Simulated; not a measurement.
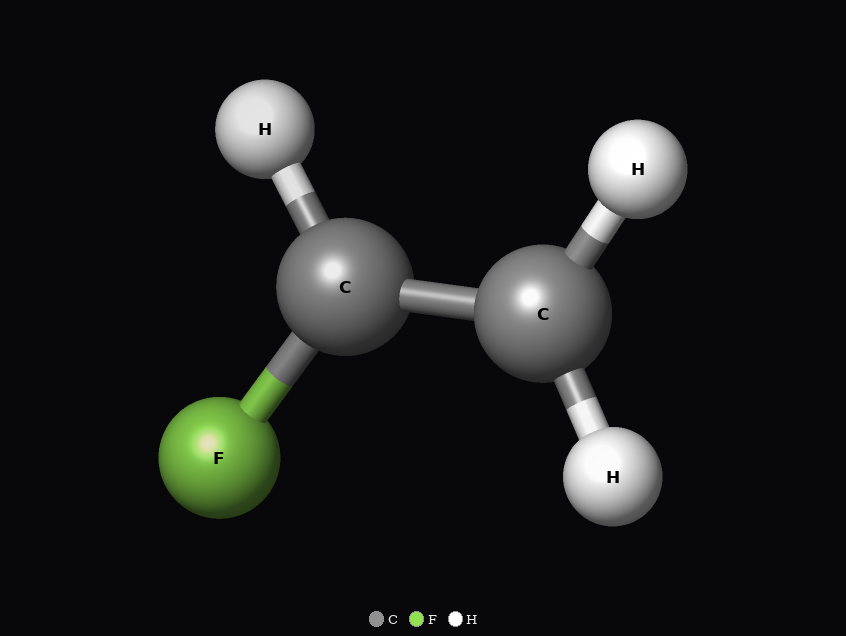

Computed geometry: PBE0-D4/def2-TZVP optimisation. Properties computed with RKS PBE0-D4/def2-TZVP.

Computed properties:

The species is C2H3F.
- dipole moment: 1.34 D
- harmonic zero-point energy: 116.0 kJ/mol

Cost: the PBE0-D4/def2-TZVP vibrational analysis behind this (6 atoms in its input) took 30 s on 2 threads of Arm Neoverse V1. The host was shared with other jobs. The program was a development build.
